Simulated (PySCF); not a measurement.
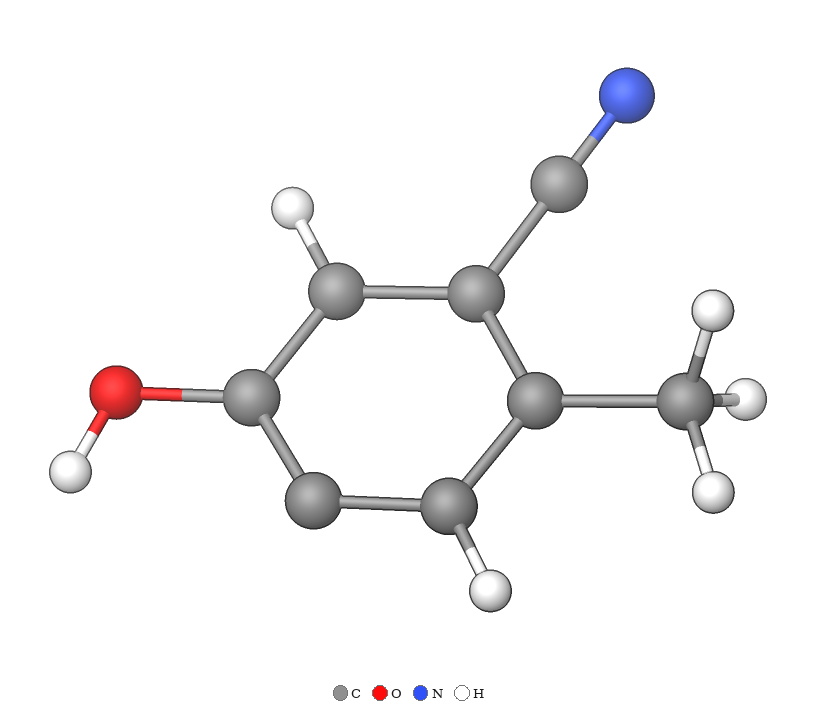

Charge 0, doublet. The computed structure is the end point of a GFN2-xTB optimisation. No frequency run is at hand to confirm it as a minimum. Method: UKS B3LYP, pcH-1 on C H N O, non-relativistic (PySCF 2.14.0).

Computed properties:

The species is C8H6NO (`Cc1c[c]c(O)cc1C#N`).
- ⟨S²⟩ of the determinant: 0.758
- isotropic g value: 2.00223

Cost: the PySCF run behind this (16 atoms in its input) needed 1.7 min of wall time on one thread of Arm Neoverse V1, with a peak memory of 1.1 GiB. The host was shared with other jobs, which can slow a run.
